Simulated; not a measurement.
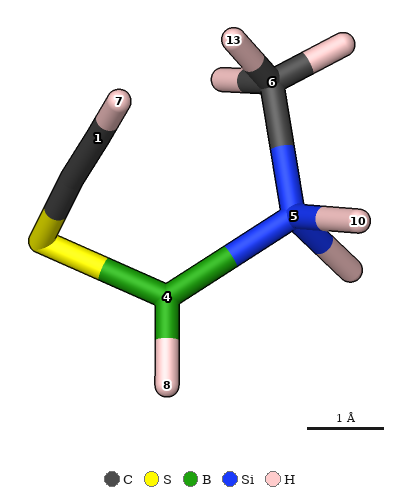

Fig. 1: The starting structure (stick view, seen at a tilt; atoms are numbered from 1 in the order of the input).

C3H7BSSi: molecular dynamics (part 1 of 5)

- system: C3H7BSSi
- method: RKS PBE0-D4/def2-SVP

It belongs to a series of runs on one base structure; here: dynamics from the highest image of the converged band. Figures and captions count atoms from 1; the log counts them from 0 in places.

## Input
```yaml
crystal:
  periodic: [false, false, false]
  atoms:
    - { symbol: C, position_ang: [-1.601764, 0.59908, 1.848324] }
    - { symbol: C, position_ang: [-1.755021, -0.28774, 1.024304] }
    - { symbol: S, position_ang: [-1.896295, -1.584139, -0.046862] }
    - { symbol: B, position_ang: [-0.067403, -1.682255, 0.347885] }
    - { symbol: Si, position_ang: [1.216571, -0.286771, -0.344611] }
    - { symbol: C, position_ang: [0.40635, 1.10434, -1.317816] }
    - { symbol: H, position_ang: [-1.481836, 1.388533, 2.567522] }
    - { symbol: H, position_ang: [0.278604, -2.663175, 0.963563] }
    - { symbol: H, position_ang: [2.161517, -1.040573, -1.241977] }
    - { symbol: H, position_ang: [2.052012, 0.254441, 0.777316] }
    - { symbol: H, position_ang: [-0.209703, 0.690862, -2.130892] }
    - { symbol: H, position_ang: [1.16511, 1.766493, -1.761587] }
    - { symbol: H, position_ang: [-0.247842, 1.706303, -0.670369] }
basis:
  gaussian: { orbitals: def2-SVP }
hamiltonian:
  xc: pbe0
  dispersion: d4
md:
  timestep: 0.5
  n_steps: 160
  ensemble: nve
  temperature: 300.0
  initial_velocities: maxwell_boltzmann
  seed: 5737
```

Launch command:
```bash
dft run input.yaml --threads 2 --pin off --max-ram 3072MiB --backend cpu --events-out ev --progress --plain --runs-dir out
```

## The program's output
```
Engine: dft, x86_64-unknown-linux-gnu
Functional definition: PBE0
  parameter a = 0.25
  parameter kappa = 0.804
  parameter beta = 0.06672455060314922
  exchange = (1 - a)*pbe_x(kappa = kappa, mu = beta*pi^2/3) + a*exact_x
  correlation = pbe_c(beta = beta)
1388 factors; integrals over basis functions are off by at most 2.6e-4 eV
mean field evaluation 1: about -22583.5592 eV, gradient 5.4e1 eV
mean field evaluation 2: about -22576.2780 eV, gradient 7.1e1 eV
mean field evaluation 4: about -22590.9616 eV, gradient 7.5e0 eV
mean field evaluation 8: about -22591.1325 eV, gradient 5.5e-1 eV
mean field evaluation 16: about -22591.1333 eV, gradient 2.9e-5 eV
mean field -22591.13334653 eV, -830.2088376647 hartree, gradient 2.9e-5 eV, S^2 0.000000; 0 other end points of the search recorded, 0 dependent functions left out
the calculation of the forces begins
reference -22591.13337612 eV, -830.2088387522 hartree; 30, 30 occupied and 97, 97 virtual orbitals, 1388 factors
md step     0: t =     0.00 fs  T =   300.0 K  F+E_penalty+E_count = -22591.44779296 eV  E_kin = 0.426558 eV  conserved = -22591.02123497 eV  (29 SCF iters)
these checks for a lower state are left out or cut short: starts, cluster_reference, orbital_swaps, neighbouring_geometries, increment
1388 factors; integrals over basis functions are off by at most 2.5e-4 eV
mean field -22591.12809741 eV, -830.2086447631 hartree, gradient 1.4e-5 eV, S^2 0.000000; 0 other end points of the search recorded, 0 dependent functions left out
the calculation of the forces begins
reference -22591.12812699 eV, -830.2086458501 hartree; 30, 30 occupied and 97, 97 virtual orbitals, 1388 factors
md step     1: t =     0.50 fs  T =   296.3 K  F+E_penalty+E_count = -22591.44245999 eV  E_kin = 0.421282 eV  conserved = -22591.02117761 eV  (34 SCF iters, 3 dispersion substeps)
[... from here on the SCF iterations and repeated set-up lines of each step are left out, up to the last step ...]
md step     2: t =     1.00 fs  T =   286.0 K  F+E_penalty+E_count = -22591.42759924 eV  E_kin = 0.406618 eV  conserved = -22591.02098135 eV  (34 SCF iters, 3 dispersion substeps)
md step     3: t =     1.50 fs  T =   271.2 K  F+E_penalty+E_count = -22591.40633958 eV  E_kin = 0.385638 eV  conserved = -22591.02070181 eV  (34 SCF iters, 3 dispersion substeps)
md step     4: t =     2.00 fs  T =   255.0 K  F+E_penalty+E_count = -22591.38306394 eV  E_kin = 0.362630 eV  conserved = -22591.02043431 eV  (34 SCF iters, 3 dispersion substeps)
md step     5: t =     2.50 fs  T =   240.3 K  F+E_penalty+E_count = -22591.36195286 eV  E_kin = 0.341683 eV  conserved = -22591.02026990 eV  (34 SCF iters, 3 dispersion substeps)
md step     6: t =     3.00 fs  T =   228.8 K  F+E_penalty+E_count = -22591.34559792 eV  E_kin = 0.325348 eV  conserved = -22591.02024954 eV  (34 SCF iters, 3 dispersion substeps)
md step     7: t =     3.50 fs  T =   220.9 K  F+E_penalty+E_count = -22591.33437452 eV  E_kin = 0.314030 eV  conserved = -22591.02034470 eV  (34 SCF iters, 3 dispersion substeps)
md step     8: t =     4.00 fs  T =   215.5 K  F+E_penalty+E_count = -22591.32685389 eV  E_kin = 0.306372 eV  conserved = -22591.02048164 eV  (34 SCF iters, 3 dispersion substeps)
md step     9: t =     4.50 fs  T =   211.2 K  F+E_penalty+E_count = -22591.32090957 eV  E_kin = 0.300323 eV  conserved = -22591.02058683 eV  (34 SCF iters, 3 dispersion substeps)
md step    10: t =     5.00 fs  T =   206.9 K  F+E_penalty+E_count = -22591.31484683 eV  E_kin = 0.294225 eV  conserved = -22591.02062141 eV  (34 SCF iters, 3 dispersion substeps)
md step    11: t =     5.50 fs  T =   202.2 K  F+E_penalty+E_count = -22591.30803171 eV  E_kin = 0.287444 eV  conserved = -22591.02058748 eV  (34 SCF iters, 3 dispersion substeps)
md step    12: t =     6.00 fs  T =   197.2 K  F+E_penalty+E_count = -22591.30089672 eV  E_kin = 0.280382 eV  conserved = -22591.02051428 eV  (34 SCF iters, 3 dispersion substeps)
md step    13: t =     6.50 fs  T =   192.8 K  F+E_penalty+E_count = -22591.29451328 eV  E_kin = 0.274074 eV  conserved = -22591.02043899 eV  (33 SCF iters, 3 dispersion substeps)
md step    14: t =     7.00 fs  T =   189.6 K  F+E_penalty+E_count = -22591.29001728 eV  E_kin = 0.269624 eV  conserved = -22591.02039314 eV  (33 SCF iters, 3 dispersion substeps)
md step    15: t =     7.50 fs  T =   188.3 K  F+E_penalty+E_count = -22591.28811018 eV  E_kin = 0.267716 eV  conserved = -22591.02039394 eV  (33 SCF iters, 3 dispersion substeps)
md step    16: t =     8.00 fs  T =   188.7 K  F+E_penalty+E_count = -22591.28876324 eV  E_kin = 0.268318 eV  conserved = -22591.02044549 eV  (33 SCF iters, 3 dispersion substeps)
md step    17: t =     8.50 fs  T =   190.3 K  F+E_penalty+E_count = -22591.29115255 eV  E_kin = 0.270615 eV  conserved = -22591.02053800 eV  (30 SCF iters, 3 dispersion substeps)
md step    18: t =     9.00 fs  T =   192.1 K  F+E_penalty+E_count = -22591.29381880 eV  E_kin = 0.273169 eV  conserved = -22591.02064943 eV  (33 SCF iters, 3 dispersion substeps)
md step    19: t =     9.50 fs  T =   192.9 K  F+E_penalty+E_count = -22591.29501566 eV  E_kin = 0.274265 eV  conserved = -22591.02075028 eV  (34 SCF iters, 3 dispersion substeps)
md step    20: t =    10.00 fs  T =   191.6 K  F+E_penalty+E_count = -22591.29318661 eV  E_kin = 0.272379 eV  conserved = -22591.02080741 eV  (34 SCF iters, 3 dispersion substeps)
md step    21: t =    10.50 fs  T =   187.6 K  F+E_penalty+E_count = -22591.28749090 eV  E_kin = 0.266699 eV  conserved = -22591.02079209 eV  (33 SCF iters, 3 dispersion substeps)
md step    22: t =    11.00 fs  T =   181.1 K  F+E_penalty+E_count = -22591.27824476 eV  E_kin = 0.257553 eV  conserved = -22591.02069207 eV  (35 SCF iters, 3 dispersion substeps)
md step    23: t =    11.50 fs  T =   173.4 K  F+E_penalty+E_count = -22591.26708703 eV  E_kin = 0.246562 eV  conserved = -22591.02052515 eV  (35 SCF iters, 3 dispersion substeps)
md step    24: t =    12.00 fs  T =   166.2 K  F+E_penalty+E_count = -22591.25667068 eV  E_kin = 0.236326 eV  conserved = -22591.02034467 eV  (35 SCF iters, 3 dispersion substeps)
md step    25: t =    12.50 fs  T =   161.5 K  F+E_penalty+E_count = -22591.24981700 eV  E_kin = 0.229592 eV  conserved = -22591.02022546 eV  (35 SCF iters, 3 dispersion substeps)
md step    26: t =    13.00 fs  T =   160.4 K  F+E_penalty+E_count = -22591.24836553 eV  E_kin = 0.228137 eV  conserved = -22591.02022885 eV  (28 SCF iters, 3 dispersion substeps)
md step    27: t =    13.50 fs  T =   163.1 K  F+E_penalty+E_count = -22591.25225069 eV  E_kin = 0.231885 eV  conserved = -22591.02036542 eV  (35 SCF iters, 3 dispersion substeps)
md step    28: t =    14.00 fs  T =   167.9 K  F+E_penalty+E_count = -22591.25935049 eV  E_kin = 0.238767 eV  conserved = -22591.02058391 eV  (35 SCF iters, 3 dispersion substeps)
md step    29: t =    14.50 fs  T =   172.6 K  F+E_penalty+E_count = -22591.26626334 eV  E_kin = 0.245466 eV  conserved = -22591.02079769 eV  (35 SCF iters, 3 dispersion substeps)
md step    30: t =    15.00 fs  T =   174.9 K  F+E_penalty+E_count = -22591.26962927 eV  E_kin = 0.248701 eV  conserved = -22591.02092816 eV  (35 SCF iters, 3 dispersion substeps)
md step    31: t =    15.50 fs  T =   173.3 K  F+E_penalty+E_count = -22591.26734657 eV  E_kin = 0.246409 eV  conserved = -22591.02093745 eV  (35 SCF iters, 3 dispersion substeps)
md step    32: t =    16.00 fs  T =   167.6 K  F+E_penalty+E_count = -22591.25919041 eV  E_kin = 0.238358 eV  conserved = -22591.02083282 eV  (35 SCF iters, 3 dispersion substeps)
md step    33: t =    16.50 fs  T =   159.0 K  F+E_penalty+E_count = -22591.24672910 eV  E_kin = 0.226076 eV  conserved = -22591.02065321 eV  (35 SCF iters, 3 dispersion substeps)
md step    34: t =    17.00 fs  T =   149.3 K  F+E_penalty+E_count = -22591.23273211 eV  E_kin = 0.212282 eV  conserved = -22591.02045045 eV  (35 SCF iters, 3 dispersion substeps)
md step    35: t =    17.50 fs  T =   140.7 K  F+E_penalty+E_count = -22591.22036627 eV  E_kin = 0.200093 eV  conserved = -22591.02027311 eV  (30 SCF iters, 3 dispersion substeps)
md step    36: t =    18.00 fs  T =   135.2 K  F+E_penalty+E_count = -22591.21242761 eV  E_kin = 0.192271 eV  conserved = -22591.02015697 eV  (28 SCF iters, 3 dispersion substeps)
md step    37: t =    18.50 fs  T =   134.1 K  F+E_penalty+E_count = -22591.21075816 eV  E_kin = 0.190635 eV  conserved = -22591.02012270 eV  (28 SCF iters, 3 dispersion substeps)
md step    38: t =    19.00 fs  T =   137.7 K  F+E_penalty+E_count = -22591.21590822 eV  E_kin = 0.195733 eV  conserved = -22591.02017497 eV  (28 SCF iters, 3 dispersion substeps)
md step    39: t =    19.50 fs  T =   145.4 K  F+E_penalty+E_count = -22591.22706163 eV  E_kin = 0.206759 eV  conserved = -22591.02030284 eV  (28 SCF iters, 3 dispersion substeps)
md step    40: t =    20.00 fs  T =   155.9 K  F+E_penalty+E_count = -22591.24221860 eV  E_kin = 0.221738 eV  conserved = -22591.02048053 eV  (27 SCF iters, 3 dispersion substeps)
md step    41: t =    20.50 fs  T =   167.4 K  F+E_penalty+E_count = -22591.25861933 eV  E_kin = 0.237950 eV  conserved = -22591.02066916 eV  (28 SCF iters, 3 dispersion substeps)
md step    42: t =    21.00 fs  T =   177.6 K  F+E_penalty+E_count = -22591.27337084 eV  E_kin = 0.252549 eV  conserved = -22591.02082215 eV  (27 SCF iters, 3 dispersion substeps)
md step    43: t =    21.50 fs  T =   185.2 K  F+E_penalty+E_count = -22591.28418088 eV  E_kin = 0.263285 eV  conserved = -22591.02089618 eV  (27 SCF iters, 3 dispersion substeps)
md step    44: t =    22.00 fs  T =   189.3 K  F+E_penalty+E_count = -22591.29001137 eV  E_kin = 0.269141 eV  conserved = -22591.02087011 eV  (28 SCF iters, 3 dispersion substeps)
md step    45: t =    22.50 fs  T =   190.3 K  F+E_penalty+E_count = -22591.29137065 eV  E_kin = 0.270608 eV  conserved = -22591.02076217 eV  (28 SCF iters, 3 dispersion substeps)
md step    46: t =    23.00 fs  T =   189.4 K  F+E_penalty+E_count = -22591.28999757 eV  E_kin = 0.269366 eV  conserved = -22591.02063200 eV  (28 SCF iters, 3 dispersion substeps)
md step    47: t =    23.50 fs  T =   188.0 K  F+E_penalty+E_count = -22591.28793349 eV  E_kin = 0.267380 eV  conserved = -22591.02055396 eV  (27 SCF iters, 3 dispersion substeps)
md step    48: t =    24.00 fs  T =   186.9 K  F+E_penalty+E_count = -22591.28638668 eV  E_kin = 0.265811 eV  conserved = -22591.02057523 eV  (28 SCF iters, 3 dispersion substeps)
md step    49: t =    24.50 fs  T =   185.9 K  F+E_penalty+E_count = -22591.28503654 eV  E_kin = 0.264355 eV  conserved = -22591.02068163 eV  (28 SCF iters, 3 dispersion substeps)
md step    50: t =    25.00 fs  T =   183.9 K  F+E_penalty+E_count = -22591.28224762 eV  E_kin = 0.261441 eV  conserved = -22591.02080623 eV  (28 SCF iters, 3 dispersion substeps)
md step    51: t =    25.50 fs  T =   179.5 K  F+E_penalty+E_count = -22591.27607610 eV  E_kin = 0.255204 eV  conserved = -22591.02087167 eV  (28 SCF iters, 3 dispersion substeps)
md step    52: t =    26.00 fs  T =   172.0 K  F+E_penalty+E_count = -22591.26545543 eV  E_kin = 0.244623 eV  conserved = -22591.02083224 eV  (28 SCF iters, 3 dispersion substeps)
md step    53: t =    26.50 fs  T =   161.9 K  F+E_penalty+E_count = -22591.25091768 eV  E_kin = 0.230226 eV  conserved = -22591.02069180 eV  (28 SCF iters, 3 dispersion substeps)
md step    54: t =    27.00 fs  T =   150.6 K  F+E_penalty+E_count = -22591.23456839 eV  E_kin = 0.214076 eV  conserved = -22591.02049278 eV  (27 SCF iters, 3 dispersion substeps)
md step    55: t =    27.50 fs  T =   140.1 K  F+E_penalty+E_count = -22591.21945356 eV  E_kin = 0.199160 eV  conserved = -22591.02029370 eV  (27 SCF iters, 3 dispersion substeps)
md step    56: t =    28.00 fs  T =   132.6 K  F+E_penalty+E_count = -22591.20866061 eV  E_kin = 0.188514 eV  conserved = -22591.02014673 eV  (28 SCF iters, 3 dispersion substeps)
md step    57: t =    28.50 fs  T =   129.7 K  F+E_penalty+E_count = -22591.20448862 eV  E_kin = 0.184402 eV  conserved = -22591.02008627 eV  (30 SCF iters, 3 dispersion substeps)
md step    58: t =    29.00 fs  T =   132.1 K  F+E_penalty+E_count = -22591.20789175 eV  E_kin = 0.187768 eV  conserved = -22591.02012392 eV  (28 SCF iters, 3 dispersion substeps)
md step    59: t =    29.50 fs  T =   139.3 K  F+E_penalty+E_count = -22591.21827826 eV  E_kin = 0.198028 eV  conserved = -22591.02025030 eV  (28 SCF iters, 3 dispersion substeps)
md step    60: t =    30.00 fs  T =   150.0 K  F+E_penalty+E_count = -22591.23365287 eV  E_kin = 0.213214 eV  conserved = -22591.02043842 eV  (28 SCF iters, 3 dispersion substeps)
md step    61: t =    30.50 fs  T =   162.0 K  F+E_penalty+E_count = -22591.25104929 eV  E_kin = 0.230402 eV  conserved = -22591.02064778 eV  (28 SCF iters, 3 dispersion substeps)
md step    62: t =    31.00 fs  T =   173.3 K  F+E_penalty+E_count = -22591.26718436 eV  E_kin = 0.246354 eV  conserved = -22591.02082990 eV  (28 SCF iters, 3 dispersion substeps)
md step    63: t =    31.50 fs  T =   181.7 K  F+E_penalty+E_count = -22591.27924473 eV  E_kin = 0.258311 eV  conserved = -22591.02093398 eV  (35 SCF iters, 3 dispersion substeps)
md step    64: t =    32.00 fs  T =   186.2 K  F+E_penalty+E_count = -22591.28567946 eV  E_kin = 0.264758 eV  conserved = -22591.02092171 eV  (35 SCF iters, 3 dispersion substeps)
md step    65: t =    32.50 fs  T =   187.1 K  F+E_penalty+E_count = -22591.28677431 eV  E_kin = 0.265987 eV  conserved = -22591.02078698 eV  (35 SCF iters, 3 dispersion substeps)
md step    66: t =    33.00 fs  T =   185.8 K  F+E_penalty+E_count = -22591.28471641 eV  E_kin = 0.264147 eV  conserved = -22591.02056916 eV  (27 SCF iters, 3 dispersion substeps)
md step    67: t =    33.50 fs  T =   184.7 K  F+E_penalty+E_count = -22591.28294071 eV  E_kin = 0.262589 eV  conserved = -22591.02035179 eV  (28 SCF iters, 3 dispersion substeps)
md step    68: t =    34.00 fs  T =   186.1 K  F+E_penalty+E_count = -22591.28483706 eV  E_kin = 0.264610 eV  conserved = -22591.02022723 eV  (28 SCF iters, 3 dispersion substeps)
md step    69: t =    34.50 fs  T =   191.4 K  F+E_penalty+E_count = -22591.29234278 eV  E_kin = 0.272095 eV  conserved = -22591.02024766 eV  (28 SCF iters, 3 dispersion substeps)
md step    70: t =    35.00 fs  T =   200.3 K  F+E_penalty+E_count = -22591.30514918 eV  E_kin = 0.284754 eV  conserved = -22591.02039524 eV  (28 SCF iters, 3 dispersion substeps)
md step    71: t =    35.50 fs  T =   211.3 K  F+E_penalty+E_count = -22591.32096348 eV  E_kin = 0.300368 eV  conserved = -22591.02059529 eV  (27 SCF iters, 3 dispersion substeps)
md step    72: t =    36.00 fs  T =   222.2 K  F+E_penalty+E_count = -22591.33663326 eV  E_kin = 0.315871 eV  conserved = -22591.02076213 eV  (27 SCF iters, 3 dispersion substeps)
md step    73: t =    36.50 fs  T =   231.1 K  F+E_penalty+E_count = -22591.34946371 eV  E_kin = 0.328623 eV  conserved = -22591.02084117 eV  (27 SCF iters, 3 dispersion substeps)
md step    74: t =    37.00 fs  T =   237.2 K  F+E_penalty+E_count = -22591.35808899 eV  E_kin = 0.337265 eV  conserved = -22591.02082363 eV  (28 SCF iters, 3 dispersion substeps)
md step    75: t =    37.50 fs  T =   240.5 K  F+E_penalty+E_count = -22591.36265135 eV  E_kin = 0.341916 eV  conserved = -22591.02073520 eV  (28 SCF iters, 3 dispersion substeps)
md step    76: t =    38.00 fs  T =   241.8 K  F+E_penalty+E_count = -22591.36443271 eV  E_kin = 0.343816 eV  conserved = -22591.02061668 eV  (27 SCF iters, 3 dispersion substeps)
md step    77: t =    38.50 fs  T =   242.5 K  F+E_penalty+E_count = -22591.36523928 eV  E_kin = 0.344734 eV  conserved = -22591.02050516 eV  (28 SCF iters, 3 dispersion substeps)
md step    78: t =    39.00 fs  T =   243.6 K  F+E_penalty+E_count = -22591.36681021 eV  E_kin = 0.346383 eV  conserved = -22591.02042709 eV  (30 SCF iters, 3 dispersion substeps)
md step    79: t =    39.50 fs  T =   246.2 K  F+E_penalty+E_count = -22591.37038827 eV  E_kin = 0.349993 eV  conserved = -22591.02039542 eV  (27 SCF iters, 3 dispersion substeps)
md step    80: t =    40.00 fs  T =   250.4 K  F+E_penalty+E_count = -22591.37649584 eV  E_kin = 0.356085 eV  conserved = -22591.02041120 eV  (27 SCF iters, 3 dispersion substeps)
md step    81: t =    40.50 fs  T =   256.3 K  F+E_penalty+E_count = -22591.38490173 eV  E_kin = 0.364435 eV  conserved = -22591.02046673 eV  (35 SCF iters, 3 dispersion substeps)
md step    82: t =    41.00 fs  T =   263.2 K  F+E_penalty+E_count = -22591.39474920 eV  E_kin = 0.374204 eV  conserved = -22591.02054508 eV  (34 SCF iters, 3 dispersion substeps)
md step    83: t =    41.50 fs  T =   270.2 K  F+E_penalty+E_count = -22591.40483313 eV  E_kin = 0.384212 eV  conserved = -22591.02062146 eV  (34 SCF iters, 3 dispersion substeps)
md step    84: t =    42.00 fs  T =   276.6 K  F+E_penalty+E_count = -22591.41400340 eV  E_kin = 0.393338 eV  conserved = -22591.02066589 eV  (33 SCF iters, 3 dispersion substeps)
md step    85: t =    42.50 fs  T =   282.0 K  F+E_penalty+E_count = -22591.42163433 eV  E_kin = 0.400982 eV  conserved = -22591.02065251 eV  (34 SCF iters, 3 dispersion substeps)
md step    86: t =    43.00 fs  T =   286.6 K  F+E_penalty+E_count = -22591.42801145 eV  E_kin = 0.407438 eV  conserved = -22591.02057392 eV  (34 SCF iters, 3 dispersion substeps)
md step    87: t =    43.50 fs  T =   291.1 K  F+E_penalty+E_count = -22591.43441288 eV  E_kin = 0.413957 eV  conserved = -22591.02045569 eV  (34 SCF iters, 3 dispersion substeps)
md step    88: t =    44.00 fs  T =   297.0 K  F+E_penalty+E_count = -22591.44268849 eV  E_kin = 0.422333 eV  conserved = -22591.02035566 eV  (33 SCF iters, 3 dispersion substeps)
md step    89: t =    44.50 fs  T =   305.2 K  F+E_penalty+E_count = -22591.45436186 eV  E_kin = 0.434021 eV  conserved = -22591.02034080 eV  (34 SCF iters, 3 dispersion substeps)
md step    90: t =    45.00 fs  T =   315.9 K  F+E_penalty+E_count = -22591.46962021 eV  E_kin = 0.449172 eV  conserved = -22591.02044841 eV  (34 SCF iters, 3 dispersion substeps)
md step    91: t =    45.50 fs  T =   327.8 K  F+E_penalty+E_count = -22591.48676948 eV  E_kin = 0.466112 eV  conserved = -22591.02065769 eV  (34 SCF iters, 3 dispersion substeps)
md step    92: t =    46.00 fs  T =   338.8 K  F+E_penalty+E_count = -22591.50256086 eV  E_kin = 0.481664 eV  conserved = -22591.02089657 eV  (33 SCF iters, 3 dispersion substeps)
md step    93: t =    46.50 fs  T =   346.2 K  F+E_penalty+E_count = -22591.51328898 eV  E_kin = 0.492211 eV  conserved = -22591.02107783 eV  (33 SCF iters, 3 dispersion substeps)
md step    94: t =    47.00 fs  T =   348.1 K  F+E_penalty+E_count = -22591.51611826 eV  E_kin = 0.494976 eV  conserved = -22591.02114217 eV  (33 SCF iters, 3 dispersion substeps)
```

Timing: the PBE0-D4/def2-SVP dynamics run behind this (13 atoms in its input) took 14 min on 2 threads of AMD EPYC 7R43 (Zen 3), with a peak memory of 0.34 GiB. The host was shared, and the program was a development build.
